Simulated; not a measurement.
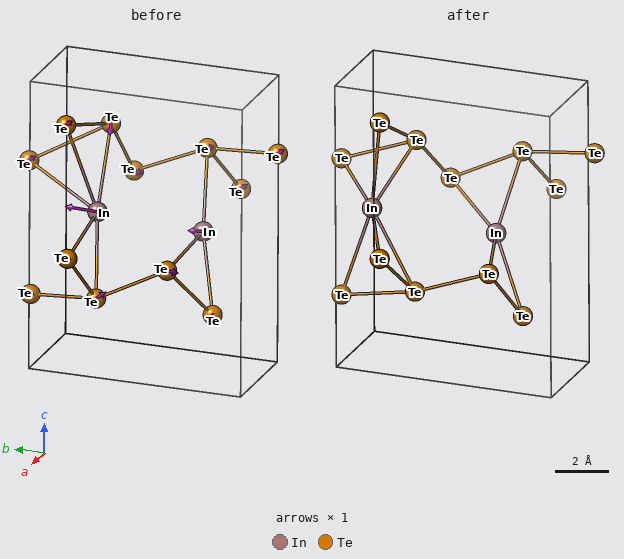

The structure of a crystal of InTe₄ (a generated structure, set up in P1) (coarse preliminary run) before (left) and after (right) a relaxation, at one scale. The purple arrows give the displacements (the part carried along by the change of the cell is left out), at their true length.

The picture is a ball-and-stick view of the cell of the calculation, seen from a free direction.

The calculation used an electronic-structure code, DFT PBE, scalar-relativistic, plane waves, PAW. (plane-wave cutoff 420 eV; k-point mesh 6 × 4 × 2; occupations gaussian; smearing width 0.2 eV; no spin polarisation; cell and atoms relaxed; force threshold 0.025 eV/Å; at most 60 steps)

> Describe what moved and what it gained.

The run was cut off at its time limit before the relaxation converged, so the last structure is only a point on the way. An In atom moves most relative to the cell: 1.30 Å along +b. By element the largest moves are In 1.30 Å, Te 0.57 Å. The drawn cell changes as follows: a 4.159 → 4.280 Å (+2.9 %), b 8.509 → 8.622 Å (+1.3 %), c 11.461 → 11.218 Å (−2.1 %), α 89.3° → 88.2°, β 90.9° → 90.6°, γ 90.3° → 90.0°; the volume changes by +2.0 %. Among the contacts that change: In–Te 3.955 → 3.430 Å, In–Te 4.032 → 3.549 Å, In–Te 3.882 → 3.406 Å, In–Te 4.025 → 3.585 Å. Bond angles that change, for instance: Te–Te–Te 156.1° → 169.0°, In–Te–Te 81.2° → 92.3°, Te–Te–Te 76.1° → 87.1°. The space group stays P1 (No. 1). Over 8 geometry steps the energy falls by 113 meV per atom. Largest force component: 1.4 eV/Å at the start, 0.078 eV/Å at the end. Pressure: 1.41 GPa at the start and −0.07 GPa at the end.

The PBE cell relaxation behind this (10 atoms in its input) was stopped at its time limit after 7.2 min of wall time on one thread of Intel Xeon 6975P-C (Granite Rapids), with a peak memory of 1.2 GiB. Launch command: `dft run input.yaml --threads 1 --pin off --max-ram 2560MiB --backend cpu --events-out ev --progress --plain --runs-dir out`. The host was shared, and the program was a development build.
